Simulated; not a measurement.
# triplet SiH2F2: levels of theory compared

Aim: a comparison of 6 runs (U-r2SCAN/STO-3G, U-wB97M-V/STO-3G, UCAM-B3LYP/STO-3G, UHSE06/STO-3G, UPBE/STO-3G, UCCSD/STO-3G) of triplet SiH2F2. 

Program for the calculation: unnamed code.

54 further runs of the same task are left out: 4 that didn't finish, 50 set aside as unsound or not needed.

## (1) Starting point

SiH2F2 has 5 atoms, charge 0, and is taken as a triplet. As SMILES of the parent species, `[H][Si]([H])(F)F`. Geometry: relaxed at GFN2-xTB. That shape belongs to the parent species and isn't relaxed for this state.

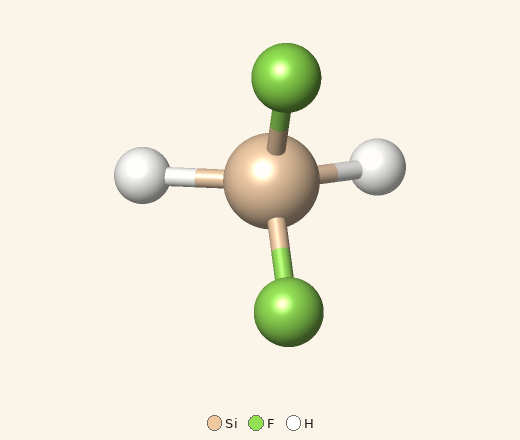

Viewed from a chosen angle; silicon light orange, fluorine green, hydrogen white.

## (2) The energy at U-r2SCAN/STO-3G (run 1)

molecule.yaml

```yaml
crystal:
  periodic: [false, false, false]
  atoms:
    - {symbol: Si, position_ang: [-0.091360, 0.000560, -0.064290]}
    - {symbol: F, position_ang: [0.009240, -0.018840, 1.526500]}
    - {symbol: F, position_ang: [1.436020, 0.010630, -0.519740]}
    - {symbol: H, position_ang: [-0.680140, 1.257800, -0.455540]}
    - {symbol: H, position_ang: [-0.673740, -1.250150, -0.486920]}
basis:
  gaussian: {orbitals: STO-3G}
magnetization: {spin_polarized: true, initial_magnetization: 2}
hamiltonian: {xc: r2scan}
accuracy: high
```

On the command line:

```bash
$ dft run molecule.yaml --threads 1 --pin off --max-ram 2610MiB --events-out events.jsonl --progress --plain --runs-dir runs
```

Log:

```text
Warning: RAYON_NUM_THREADS=1 ignored (pool sized by the plan → 1); use --threads N
Functional definition: r2SCAN
  name "r2SCAN"
  parameter k0 = 0.174
  parameter k1 = 0.065
  parameter a1 = 4.9479
  exchange = r2scan_x(k0 = k0, k1 = k1, a1 = a1)
  correlation = r2scan_c
387 factors; integrals over basis functions are off by at most 2.0e-8 eV
mean field evaluation 1: about -13160.5033 eV, gradient 1.0e1 eV
mean field evaluation 2: about -13158.9745 eV, gradient 1.4e1 eV
mean field evaluation 4: about -13157.4054 eV, gradient 2.1e1 eV
mean field evaluation 8: about -13161.5988 eV, gradient 6.7e-4 eV
mean field evaluation 16: about -13161.5988 eV, gradient 1.3e-8 eV
mean field evaluation 32: about -13161.5728 eV, gradient 1.2e0 eV
mean field evaluation 64: about -13160.8406 eV, gradient 1.4e0 eV
mean field -13161.59878061 eV, -483.6798339355 hartree, gradient 2.3e-8 eV, S^2 2.005827; 10 other end points of the search recorded, 0 dependent functions left out
reference -13161.59878126 eV, -483.6798339592 hartree; 18, 16 occupied and 3, 5 virtual orbitals, 387 factors
Total energy: -13161.59878126 eV, -483.6798339592 hartree
```

Run time: 11 s. Hardware: 1 thread of Arm Neoverse V1, shared host; peak memory 0.24 GiB.

## (3) The energy at U-wB97M-V/STO-3G (run 2)

in.yaml

```yaml
basis:
  gaussian:
    orbitals: STO-3G
crystal:
  periodic: [false, false, false]
  atoms:
    - symbol: Si
      position_ang: [-0.091360, 0.000560, -0.064290]
    - symbol: F
      position_ang: [0.009240, -0.018840, 1.526500]
    - symbol: F
      position_ang: [1.436020, 0.010630, -0.519740]
    - symbol: H
      position_ang: [-0.680140, 1.257800, -0.455540]
    - symbol: H
      position_ang: [-0.673740, -1.250150, -0.486920]
hamiltonian:
  xc: {name: wB97M-V}
accuracy: high
magnetization:
  spin_polarized: true
  initial_magnetization: 2
```

On the command line:

```bash
$ dft run in.yaml --threads 1 --pin off --max-ram 2610MiB --events-out events.jsonl --progress --plain --runs-dir runs
```

Log:

```text
Warning: RAYON_NUM_THREADS=1 ignored (pool sized by the plan → 1); use --threads N
Functional definition: wB97M-V
  name "wB97M-V"
  parameter omega = 0.3/bohr
  parameter cx = 0.15
  parameter cx01 = 1.007
  parameter cx10 = 0.259
  parameter css00 = 0.443
  parameter css04 = -1.437
  parameter css10 = -4.535
  parameter css20 = -3.390
  parameter css43 = 4.278
  parameter cos00 = 1.000
  parameter cos10 = 1.358
  parameter cos20 = 2.924
  parameter cos21 = -8.812
  parameter cos60 = -1.390
  parameter cos61 = 9.142
  parameter b = 6.0
  parameter c = 0.01
  gx(w, u) = 1 - cx + cx01*u + cx10*w
  gss(w, u) = css00 + css04*u^4 + css10*w + css20*w^2 + css43*w^4*u^3
  gos(w, u) = cos00 + cos10*w + (cos20 + cos21*u)*w^2 + (cos60 + cos61*u)*w^6
  exchange = spin_sum(e_x_unif_sr(omega)*gx(b97_w, b97_u_x)) + cx*exact_x_sr(omega) + exact_x_lr(omega)
  correlation = spin_sum(e_c_pw_mod_same_spin*gss(b97_w, b97_u_same))
      + integral(e_c_pw_mod_opposite_spin*gos(b97_w_opposite, b97_u_opposite)) + vv10(b, c)
387 factors; integrals over basis functions are off by at most 2.0e-8 eV
147 factors; integrals over basis functions are off by at most 6.8e-10 eV
mean field evaluation 1: about -13162.2988 eV, gradient 1.2e1 eV
mean field evaluation 2: about -13163.2690 eV, gradient 6.8e0 eV
mean field evaluation 4: about -13163.6022 eV, gradient 3.6e-1 eV
mean field evaluation 8: about -13163.6270 eV, gradient 1.0e-1 eV
mean field evaluation 16: about -13163.6284 eV, gradient 1.1e-2 eV
mean field evaluation 32: about -13163.7500 eV, gradient 2.0e-8 eV
mean field -13163.74995724 eV, -483.7588882184 hartree, gradient 2.4e-8 eV, S^2 2.005843; 6 other end points of the search recorded, 0 dependent functions left out
reference -13163.74995921 eV, -483.7588882909 hartree; 18, 16 occupied and 3, 5 virtual orbitals, 387 factors
Total energy: -13163.74995921 eV, -483.7588882909 hartree
```

It took 45 s on 1 thread of Arm Neoverse V1, shared host; peak memory 0.53 GiB.

Runs 3 to 5 aren't shown in full; the table further down has their settings and results.

## (4) The energy at UCCSD/STO-3G (run 6)

run.yaml

```yaml
crystal:
  periodic: [false, false, false]
  atoms:
    - {symbol: Si, position_ang: [-0.091360, 0.000560, -0.064290]}
    - {symbol: F, position_ang: [0.009240, -0.018840, 1.526500]}
    - {symbol: F, position_ang: [1.436020, 0.010630, -0.519740]}
    - {symbol: H, position_ang: [-0.680140, 1.257800, -0.455540]}
    - {symbol: H, position_ang: [-0.673740, -1.250150, -0.486920]}
basis:
  gaussian: {orbitals: STO-3G}
magnetization: {spin_polarized: true, initial_magnetization: 2}
correlation: {method: ccsd, frozen_orbitals: {F: 1, H: 0, Si: 5}}
accuracy: high
scf: {omitted_lower_state_checks: [cluster_reference, increment]}
```

On the command line:

```bash
$ dft run run.yaml --threads 1 --pin off --max-ram 2610MiB --events-out events.jsonl --progress --plain --runs-dir runs
```

Log:

```text
Warning: RAYON_NUM_THREADS=1 ignored (pool sized by the plan → 1); use --threads N
[... 17 lines left out ...]
7 core orbitals not correlated: weight in the atoms' cores, before any rotation towards them, 1.000 or more for the frozen orbitals, at most 0.000 for the correlated occupied ones
[... 51 lines left out ...]
Total energy: -13130.86825566 eV, -482.5505079735 hartree
Checks for a lower state left out: cluster_reference, increment
```

It took 1.1 s on 1 thread of Arm Neoverse V1, shared host.

## (5) The series

| run | level | frozen core orbitals | energy (Eh) | ⟨S²⟩ | wall time |
| --- | --- | --- | --- | --- | --- |
| 1 | U-r2SCAN/STO-3G | – | -483.679834 | 2.006 | 11 s |
| 2 | U-wB97M-V/STO-3G | – | -483.758888 | 2.006 | 45 s |
| 3 | UCAM-B3LYP/STO-3G | – | -483.639107 | 2.008 | 4.8 s |
| 4 | UHSE06/STO-3G | – | -483.445701 | 2.007 | 4.8 s |
| 5 | UPBE/STO-3G | – | -483.403055 | 2.003 | 5.1 s |
| 6 | UCCSD/STO-3G | 7 | -482.550508 | 2.002 | 1.1 s |

## (6) Summary of results

| quantity | value |
| --- | --- |
| run 6: total energy | -482.55051 Eh |
| run 6: correlation energy (7 core orbitals frozen) | -66.7 mEh |
| run 6: ⟨S²⟩ of the reference determinant | 2.002 |
| run 6: T1 diagnostic | 0.018 |

What this shows: Totals of different functionals can't be ranked against each other. In runs 1, 2, 3, 4, 5, 6 the basis is minimal, so the values are rough. All runs together took 72 s, the longest 45 s.
